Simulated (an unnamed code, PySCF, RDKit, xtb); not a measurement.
# Solving CH5AlSeSn, step by step, part 3 of 3

Given the formula CH5AlSeSn and nothing else, which arrangement of the atoms is the most stable in the gas at 298.15 K, and what are its properties?

xtb, the unnamed code and PySCF; isolated molecules. Earlier steps stand in the parts before.

## Step 14: The ranking

Energies in kcal/mol from c328b; G adds the thermal terms to the CCSD(T)/def2-SVP + MP2/def2-TZVPP - MP2/def2-SVP energy.

```
label                           SMILES     spin  PBE0-D3(BJ)/def2-SVP  HF/def2-SVP  MP2/def2-SVP  CCSD(T)/def2-SVP + MP2/def2-TZVPP - MP2/def2-SVP    G  share at equilibrium     T1
c328b  [CH3][Al]12[H][Sn]([H]1)[Se]2 ‡  singlet                   0.0          0.0           0.0                                               0.0  0.0               100.0 %  0.011
c033a            [CH3][AlH][Se][SnH] ‡  singlet                   8.9         -2.6           5.4                                               8.7  6.1               < 0.1 %  0.012
c001a          [CH3]1[AlH2][Se][Sn]1 ‡  singlet                  10.6          9.7           7.9                                               9.5  9.8               < 0.1 %  0.014
```

‡ marks the bonded skeleton alone, with all bonds drawn single: no Lewis structure was assigned that passes a check against the bond lengths.

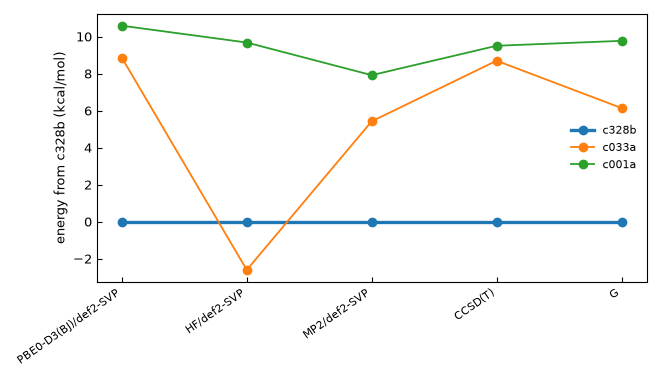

The finalists at each level, measured from c328b.

Lowest found: c328b, `[CH3][Al]12[H][Sn]([H]1)[Se]2` ‡, a singlet of point group Cs. Bond lengths: C1–Al2 1.942 Å, Al2–Se3 2.317 Å, Se3–Sn4 2.681 Å, C1–H5 1.102 Å, C1–H6 1.101 Å, C1–H7 1.102 Å, Sn4–H8 1.985 Å, Sn4–H9 1.985 Å. Some angles: C1–Al2–Se3 139.0°, Al2–Se3–Sn4 63.6°, Al2–C1–H5 110.4°, Al2–C1–H6 111.6°, Al2–C1–H7 110.4°. H8 bridges Al2 and Sn4 (1.821 and 1.985 Å); H9 bridges Al2 and Sn4 (1.821 and 1.985 Å).

```xyz
9

C    -1.5100    0.3498   -2.1513
Al   -0.9224   -0.2339   -0.3950
Se   -1.8387   -0.8299    1.6479
Sn    0.8350   -0.9126    1.4712
H    -2.0816    1.2882   -2.0724
H    -0.6584    0.5185   -2.8276
H    -2.1697   -0.4062   -2.6061
H     0.5019    0.6589    0.3056
H     0.3905   -1.4961   -0.3731
```

‡ marks the bonded skeleton alone, with all bonds drawn single: no Lewis structure was assigned that passes a check against the bond lengths.

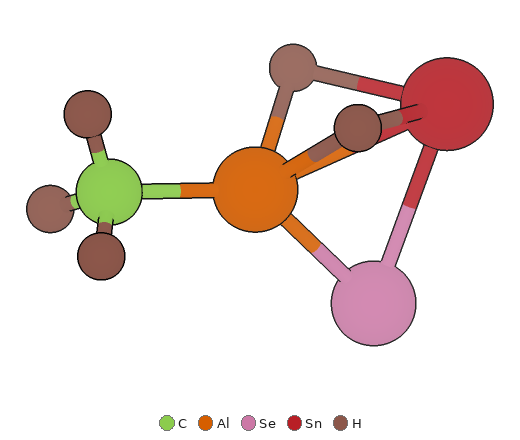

The lowest structure found, seen from a chosen angle (carbon green, aluminium orange, selenium pink, tin red, hydrogen brown).

## Step 15: Density, orbitals and dipole (PBE0/def2-TZVPD)

input.yaml

```yaml
crystal:
  periodic: [false, false, false]
  atoms:
    - {symbol: C, position_ang: [-1.510025, 0.349820, -2.151273]}
    - {symbol: Al, position_ang: [-0.922384, -0.233948, -0.395039]}
    - {symbol: Se, position_ang: [-1.838680, -0.829906, 1.647912]}
    - {symbol: Sn, position_ang: [0.835037, -0.912631, 1.471205]}
    - {symbol: H, position_ang: [-2.081569, 1.288165, -2.072399]}
    - {symbol: H, position_ang: [-0.658392, 0.518519, -2.827624]}
    - {symbol: H, position_ang: [-2.169676, -0.406217, -2.606086]}
    - {symbol: H, position_ang: [0.501877, 0.658917, 0.305644]}
    - {symbol: H, position_ang: [0.390476, -1.496091, -0.373115]}
basis:
  gaussian: {orbitals: def2-TZVPD}
total_charge: 0
magnetization: {spin_polarized: false}
hamiltonian: {xc: pbe0}
output: {forces: true, orbitals: {seedname: orbitals}}
```

Command:

```sh
dft run input.yaml --threads 2 --pin off --max-ram 4350MiB --events-out events.jsonl --progress --plain --runs-dir runs
```

Log (excerpt; [...] marks lines left out):

```text
Warning: RAYON_NUM_THREADS=2 ignored (pool sized by the plan → 2); use --threads N
Functional definition: PBE0
  name "PBE0"
[...]
1664 factors; their error is unknown
[...]
mean field -78887.52457527 eV, -2899.0630562564 hartree, gradient 1.5e-5 eV, S^2 0.000000; 0 other end points of the search recorded, 0 dependent functions left out
[...]
reference -78887.52462375 eV, -2899.0630580383 hartree; 40, 40 occupied and 198, 198 virtual orbitals, 1664 factors
[...]
Atom 4 at    -2.081569     1.288165    -2.072399 Å, force     0.140963    -0.232681    -0.026826 eV/Å
Atom 5 at    -0.658392     0.518519    -2.827624 Å, force    -0.215956    -0.043730     0.175157 eV/Å
Atom 6 at    -2.169676    -0.406217    -2.606086 Å, force     0.164586     0.193727     0.108076 eV/Å
Atom 7 at     0.501877     0.658917     0.305644 Å, force    -0.015996    -0.089778     0.061803 eV/Å
Atom 8 at     0.390476    -1.496091    -0.373115 Å, force    -0.009871     0.039757     0.102707 eV/Å
Dipole moment:     0.502486     0.056691    -0.262596 e Å
```

It took 20 s on 2 threads of Arm Neoverse V1, shared host; peak memory 0.87 GiB.

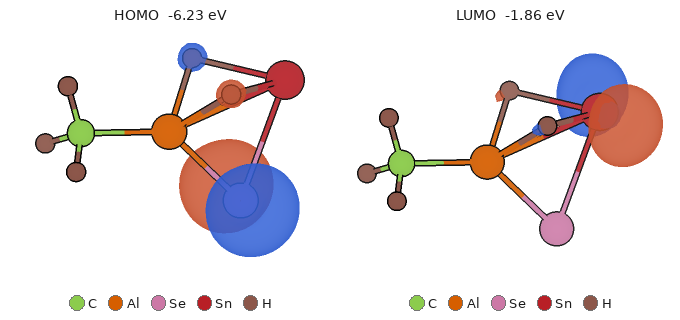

Frontier orbitals of this run, surfaces at ±0.2 Å^-3/2.

## Step 16: Frequencies after a tight-binding relaxation (GFN2-xTB)

start.xyz

```xyz
9
c328b
C     -1.510025     0.349820    -2.151273
Al    -0.922384    -0.233948    -0.395039
Se    -1.838680    -0.829906     1.647912
Sn     0.835037    -0.912631     1.471205
H     -2.081569     1.288165    -2.072399
H     -0.658392     0.518519    -2.827624
H     -2.169676    -0.406217    -2.606086
H      0.501877     0.658917     0.305644
H      0.390476    -1.496091    -0.373115
```

Command:

```sh
xtb start.xyz --gfn 2 --ohess tight
```

Log (excerpt; [...] marks lines left out):

```text
[...]
         ::                     SUMMARY                     ::
         :::::::::::::::::::::::::::::::::::::::::::::::::::::
         :: total energy             -11.124588316904 Eh    ::
         :: gradient norm              0.000379547647 Eh/a0 ::
         :: HOMO-LUMO gap              2.829986486774 eV    ::
         ::.................................................::
         :: SCC energy               -11.197084235336 Eh    ::
         :: -> isotropic ES            0.014971138233 Eh    ::
         :: -> anisotropic ES          0.000959193059 Eh    ::
         :: -> anisotropic XC         -0.007675214800 Eh    ::
         :: -> dispersion             -0.007773364239 Eh    ::
         :: repulsion energy           0.072495918432 Eh    ::
         :: add. restraining           0.000000000000 Eh    ::
         :: total charge               0.000000000000 e     ::
         :::::::::::::::::::::::::::::::::::::::::::::::::::::
[...]
          | TOTAL ENERGY              -11.124588316860 Eh   |
          | TOTAL ENTHALPY            -11.069822421818 Eh   |
          | TOTAL FREE ENERGY         -11.112728327236 Eh   |
          | GRADIENT NORM               0.000379676418 Eh/α |
[...]
```

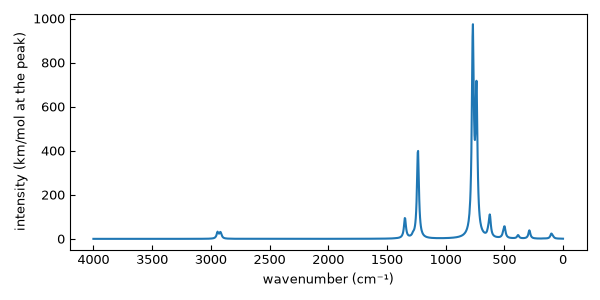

Harmonic infrared spectrum, unscaled, lines broadened by 10 cm⁻¹.

## Step 17: Electronic excitations (TD-PBE0/def2-SVPD)

An in-house driver calls PySCF's response routines at TD-PBE0/def2-SVPD; it has no typed input.

Log:

```text
coarse grid: 39256 points
cycle   1  E = -2894.2381573656  dE = -1.939e+01  |g| = 3.411e+00  |ddm| = 2.114e+01
cycle   2  E = -2824.7397898879  dE =  6.950e+01  |g| = 8.553e+00  |ddm| = 2.945e+01
cycle   3  E = -2898.0906668801  dE = -7.335e+01  |g| = 1.328e+00  |ddm| = 2.599e+01
cycle   4  E = -2894.2627113706  dE =  3.828e+00  |g| = 2.459e+00  |ddm| = 6.403e+00
cycle   5  E = -2898.6029827388  dE = -4.340e+00  |g| = 2.709e-01  |ddm| = 4.536e+00
cycle   6  E = -2898.6284267330  dE = -2.544e-02  |g| = 1.558e-01  |ddm| = 1.117e+00
cycle   7  E = -2898.6374640526  dE = -9.037e-03  |g| = 1.277e-02  |ddm| = 2.737e-01
cycle   8  E = -2898.6375327672  dE = -6.871e-05  |g| = 3.869e-03  |ddm| = 3.640e-02
cycle   9  E = -2898.6375380290  dE = -5.262e-06  |g| = 1.425e-03  |ddm| = 8.272e-03
final grid: 77080 points
cycle  10  E = -2898.6375456686  dE =  5.068e-07  |g| = 1.955e-03  |ddm| = 6.102e-03
cycle  11  E = -2898.6375443198  dE =  1.349e-06  |g| = 2.839e-03  |ddm| = 7.466e-03
cycle  12  E = -2898.6375469786  dE = -2.659e-06  |g| = 1.726e-04  |ddm| = 4.609e-03
cycle  13  E = -2898.6375469862  dE = -7.555e-09  |g| = 3.366e-05  |ddm| = 3.932e-04
cycle  14  E = -2898.6375469866  dE = -4.320e-10  |g| = 6.168e-06  |ddm| = 6.594e-05
converged SCF energy = -2898.6375469866

Static polarisability (au): isotropic 115.872, principal 87.884 119.724 140.009

Singlet excitations
state   eV       nm        f      main configurations
  1   3.1917    388.5   0.00081   H->L 1.00
  2   3.5698    347.3   0.00598   H->L+1 0.98
  3   4.0316    307.5   0.00713   H-1->L 0.87, H->L+2 0.11
  4   4.1437    299.2   0.00708   H->L+2 0.86, H-1->L 0.11
  5   4.5063    275.1   0.01836   H-1->L+1 0.96
  6   4.9187    252.1   0.00000   H-2->L 0.99
  7   5.1865    239.1   0.09051   H-1->L+2 0.77, H-2->L+1 0.17
  8   5.4664    226.8   0.01818   H->L+3 0.89, H->L+4 0.08

Triplet excitations (Tamm-Dancoff, eV): 3.0197 3.3523 3.4910
```

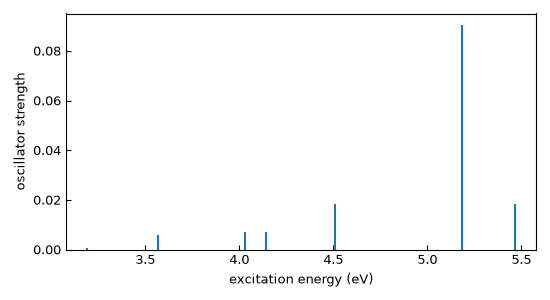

Vertical excitations as sticks.

The roots found:

```
excited state  energy (eV)  strength
            1        3.192    0.0008
            2        3.570    0.0060
            3        4.032    0.0071
            4        4.144    0.0071
            5        4.506    0.0184
            6        4.919    0.0000
            7        5.186    0.0905
            8        5.466    0.0182
```

## Step 18: The cation at the same geometry (PBE0/def2-TZVPD)

input.yaml

```yaml
crystal:
  periodic: [false, false, false]
  atoms:
    - symbol: C
      position_ang: [-1.510025, 0.349820, -2.151273]
    - symbol: Al
      position_ang: [-0.922384, -0.233948, -0.395039]
    - symbol: Se
      position_ang: [-1.838680, -0.829906, 1.647912]
    - symbol: Sn
      position_ang: [0.835037, -0.912631, 1.471205]
    - symbol: H
      position_ang: [-2.081569, 1.288165, -2.072399]
    - symbol: H
      position_ang: [-0.658392, 0.518519, -2.827624]
    - symbol: H
      position_ang: [-2.169676, -0.406217, -2.606086]
    - symbol: H
      position_ang: [0.501877, 0.658917, 0.305644]
    - symbol: H
      position_ang: [0.390476, -1.496091, -0.373115]
basis:
  gaussian: {orbitals: def2-TZVPD}
total_charge: 1
magnetization: {spin_polarized: true, initial_magnetization: 1}
hamiltonian: {xc: {name: PBE0}}
```

Command:

```sh
dft run input.yaml --threads 2 --pin off --max-ram 4350MiB --events-out events.jsonl --progress --plain --runs-dir runs
```

Log (excerpt; [...] marks lines left out):

```text
Warning: RAYON_NUM_THREADS=2 ignored (pool sized by the plan → 2); use --threads N
[... 2 set-up lines as earlier in the session ...]
[...]
1664 factors; their error is unknown
[...]
mean field -78879.46777463 eV, -2898.7669742940 hartree, gradient 3.1e-5 eV, S^2 0.755910; 2 other end points of the search recorded, 0 dependent functions left out
reference -78879.46781572 eV, -2898.7669758042 hartree; 40, 39 occupied and 198, 199 virtual orbitals, 1664 factors
Total energy: -78879.46781572 eV, -2898.7669758042 hartree
```

Run time: 44 s. Hardware: 2 threads of Arm Neoverse V1, shared host; peak memory 1.1 GiB.

Difference from the parent: 8.06 eV.

## Step 19: The anion at the same geometry (PBE0/def2-TZVPD)

Changes to input.yaml since step 18:

```diff
@@ -23,4 +23,5 @@
   gaussian: {orbitals: def2-TZVPD}
-total_charge: 1
+total_charge: -1
 magnetization: {spin_polarized: true, initial_magnetization: 1}
-hamiltonian: {xc: {name: PBE0}}
+hamiltonian: {xc: pbe0}
+scf: {lower_state_search: "off"}
```

Command:

```sh
dft run input.yaml --threads 2 --pin off --max-ram 4350MiB --events-out events.jsonl --progress --plain --runs-dir runs
```

Log (excerpt; [...] marks lines left out):

```text
Warning: RAYON_NUM_THREADS=2 ignored (pool sized by the plan → 2); use --threads N
[... 2 set-up lines as earlier in the session ...]
[...]
1664 factors; their error is unknown
[...]
mean field -78887.91416043 eV, -2899.0773732471 hartree, gradient 1.8e-6 eV, S^2 0.755323; 0 other end points of the search recorded, 0 dependent functions left out
reference -78887.91420709 eV, -2899.0773749619 hartree; 41, 40 occupied and 197, 198 virtual orbitals, 1664 factors
Total energy: -78887.91420709 eV, -2899.0773749619 hartree
Checks for a lower state left out: stability, starts, cluster_reference, orbital_swaps, neighbouring_geometries, increment
```

Wall time 33 s (2 threads of Arm Neoverse V1, shared host); peak memory 1.1 GiB.

Parent less the species with the added electron: 0.39 eV.

## Step 20: The triplet at the same geometry (PBE0/def2-TZVPD)

input.yaml

```yaml
crystal:
  periodic: [false, false, false]
  atoms:
    - {symbol: C, position_ang: [-1.510025, 0.349820, -2.151273]}
    - {symbol: Al, position_ang: [-0.922384, -0.233948, -0.395039]}
    - {symbol: Se, position_ang: [-1.838680, -0.829906, 1.647912]}
    - {symbol: Sn, position_ang: [0.835037, -0.912631, 1.471205]}
    - {symbol: H, position_ang: [-2.081569, 1.288165, -2.072399]}
    - {symbol: H, position_ang: [-0.658392, 0.518519, -2.827624]}
    - {symbol: H, position_ang: [-2.169676, -0.406217, -2.606086]}
    - {symbol: H, position_ang: [0.501877, 0.658917, 0.305644]}
    - {symbol: H, position_ang: [0.390476, -1.496091, -0.373115]}
basis:
  gaussian: {orbitals: def2-TZVPD}
magnetization: {spin_polarized: true, initial_magnetization: 2}
hamiltonian: {xc: {name: PBE0}}
```

Command:

```sh
dft run input.yaml --threads 2 --pin off --max-ram 4350MiB --events-out events.jsonl --progress --plain --runs-dir runs
```

Log (excerpt; [...] marks lines left out):

```text
Warning: RAYON_NUM_THREADS=2 ignored (pool sized by the plan → 2); use --threads N
[... 2 set-up lines as earlier in the session ...]
[...]
1664 factors; their error is unknown
[...]
mean field -78884.40931472 eV, -2898.9485725429 hartree, gradient 1.3e-5 eV, S^2 2.008161; 7 other end points of the search recorded, 0 dependent functions left out
reference -78884.40936041 eV, -2898.9485742219 hartree; 41, 39 occupied and 197, 199 virtual orbitals, 1664 factors
Total energy: -78884.40936041 eV, -2898.9485742219 hartree
```

Run time: 97 s. Hardware: 2 threads of Arm Neoverse V1, shared host; peak memory 1.6 GiB.

It lies 3.12 eV above the singlet.

## Step 21: Results

This closing draws on all 3 parts.

| quantity | value |
| --- | --- |
| lowest structure found | hydrogen-bridged, singlet, Cs |
| next finalist | [CH3][AlH][Se][SnH] ‡, singlet, 6.1 kcal/mol higher in G |
| share at equilibrium, among the finalists | 100.0 % |
| funnel | 119 starts, 84 minima at GFN2-xTB, 13 screening runs, 3 rescued, 5 relaxed, 3 ranked |
| harmonic wavenumbers, lowest and highest (PBE0-D3(BJ)/def2-SVP) | 71 and 3171 cm⁻¹ |
| rotational constants, same geometry | 0.06615, 0.0395, 0.02504 cm⁻¹ |
| dipole moment (PBE0/def2-TZVPD) | 2.74 D |
| HOMO energy (PBE0/def2-TZVPD) | -6.23 eV |
| LUMO energy (PBE0/def2-TZVPD) | -1.86 eV |
| HOMO–LUMO gap (PBE0/def2-TZVPD) | 4.37 eV |
| lowest excitation (TD-PBE0/def2-SVPD) | 3.19 eV (f = 0.001) |
| strongest of the states computed, same level | 5.19 eV (f = 0.091) |
| lowest triplet excitation, same level, Tamm-Dancoff | 3.02 eV |
| vertical ionisation energy | 8.06 eV |
| vertical electron affinity | 0.39 eV |
| vertical triplet less singlet | +3.12 eV |

a hydrogen-bridged structure, in which H8 bridges Al2 and Sn4 (1.821 and 1.985 Å); H9 bridges Al2 and Sn4 (1.821 and 1.985 Å) comes out lowest. Among the finalists first place is clear (6.1 kcal/mol); structures outside the list aren't covered. PBE0-D3(BJ)/def2-SVP and MP2/def2-SVP already put its bonding pattern lowest among the structures in one piece; HF/def2-SVP favours the singlet [CH3][AlH][Se][SnH] ‡. Spin-orbit coupling, which matters for elements this heavy, is left out. Lowest found is not proven lowest: the search is finite, and each finalist counts with one conformer. Patterns outside the rules of the enumeration were met only by chance.

‡ marks the bonded skeleton alone, with all bonds drawn single: no Lewis structure was assigned that passes a check against the bond lengths.
